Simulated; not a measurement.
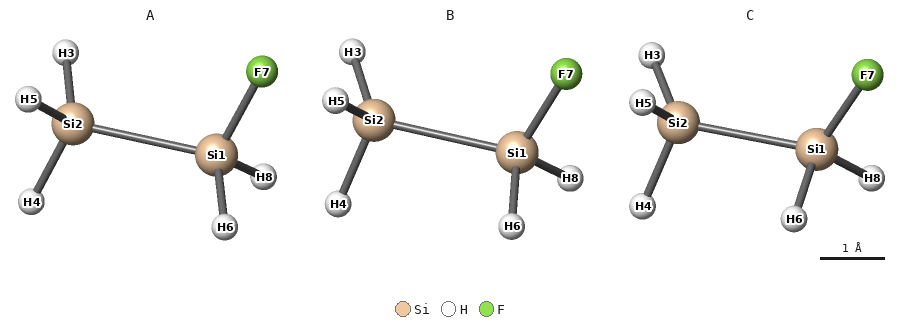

3 geometries from one relaxation of Si2H5F, in shuffled order. Style: ball-and-stick. Shown from a free direction.

The run was meant to prepare an end point of a later path (reaction) calculation, from a guessed geometry; whether the relaxed structure still is that end point isn't judged here.

Method: RKS PBE0/def2-SVP. Set-up: no spin polarisation; force threshold 0.03 eV/Å; at most 50 steps.

### Put them in the order of the run, from the start to the converged end.

C, B, A. They are steps 0, 2, 4, at +5.50 kcal/mol, +1.05 kcal/mol relative to the last. The energy falls by 5.50 kcal/mol in 4 geometry steps. The largest force component goes from 1.4 to 0.025 eV/Å. The largest move after the best rigid fit is that of H6, 0.52 Å. Largest moves by element: H 0.52 Å, Si 0.12 Å, F 0.12 Å. Among the contacts that change: Si1–Si2 2.242 → 2.344 Å, Si1–H6 1.466 → 1.493 Å, Si1–H8 1.487 → 1.493 Å. Among the angles between lasting bonds that change: Si2–Si1–H6 90.4° → 111.2°, Si1–Si2–H3 120.8° → 110.7°, Si2–Si1–H8 119.3° → 111.5°.

Run time: the PBE0/def2-SVP relaxation behind this (8 atoms in its input) needed 12 s on one thread of Arm Neoverse V2, with a peak memory of 0.14 GiB. The command was `dft run input.yaml --threads 1 --pin off --max-ram 2048MiB --backend cpu --events-out ev --progress --plain --runs-dir out`. The host was shared, and the program was a development build.
